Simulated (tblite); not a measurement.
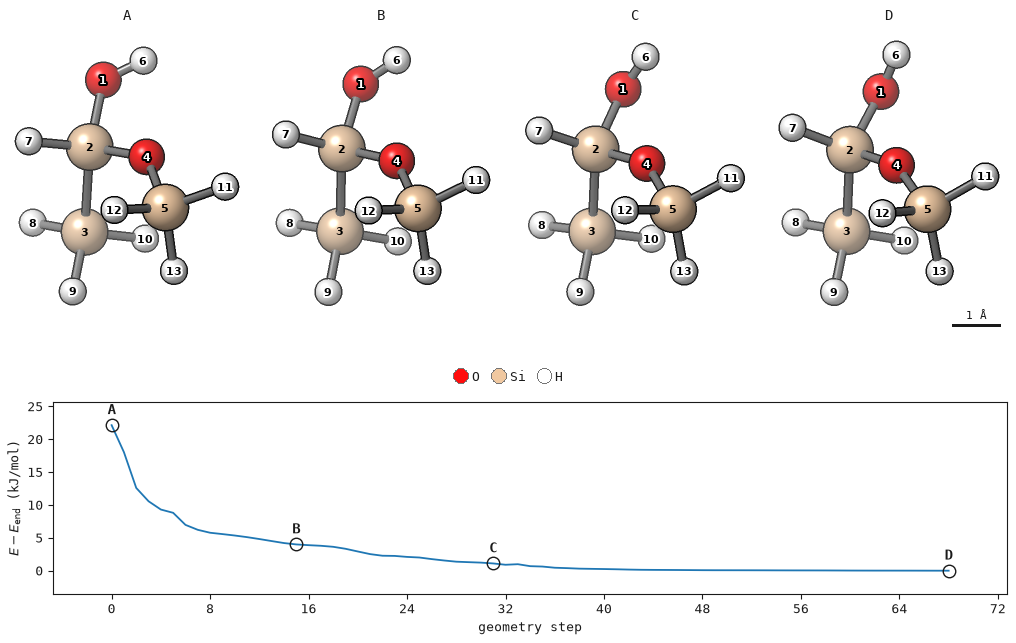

Frames of a relaxation of Si3H8O2, marked on the history of the run. A ball-and-stick model, seen from a free direction.

Method: GFN2-xTB geometry optimisation, gas phase in tblite. 

What happens along the run?

The largest move after the best rigid fit is that of O1, 0.42 Å. By element the largest moves are O 0.42 Å, H 0.30 Å, Si 0.07 Å. Among the contacts that change: O4–Si5 1.670 → 1.613 Å, Si2–Si3 2.332 → 2.289 Å, Si3–H8 1.495 → 1.468 Å, Si2–O4 1.659 → 1.634 Å. Bond angles that change, for instance: Si2–O4–Si5 138.0° → 155.3°, Si3–Si2–H7 109.4° → 120.7°, O1–Si2–Si3 112.2° → 104.6°. Among other motions, groups turn about O1–Si2 by about 55°, Si2–O4 by about 25°. The energy falls by 22.1 kJ/mol in 68 geometry steps. The run took 0.31 s on 1 thread of Arm Neoverse V2, on a shared host. From step 0 to 15: H11 moves most (0.22 Å), energy −18.1 kJ/mol. From step 15 to 31: O1 moves most (0.22 Å), energy −2.90 kJ/mol. From step 31 to 68: H12 moves most (0.14 Å), energy −1.10 kJ/mol.

```csv
step,"E − E(0), kJ/mol"
0,0.00
1,-4.11
2,-9.55
3,-11.58
4,-12.84
5,-13.34
6,-15.17
7,-15.93
8,-16.37
9,-16.58
10,-16.79
13,-17.64
16,-18.26
19,-18.81
22,-19.87
25,-20.14
28,-20.78
31,-21.04
34,-21.46
37,-21.76
41,-21.93
44,-22.02
47,-22.06
50,-22.08
53,-22.09
56,-22.10
59,-22.12
62,-22.13
65,-22.14
68,-22.15
```
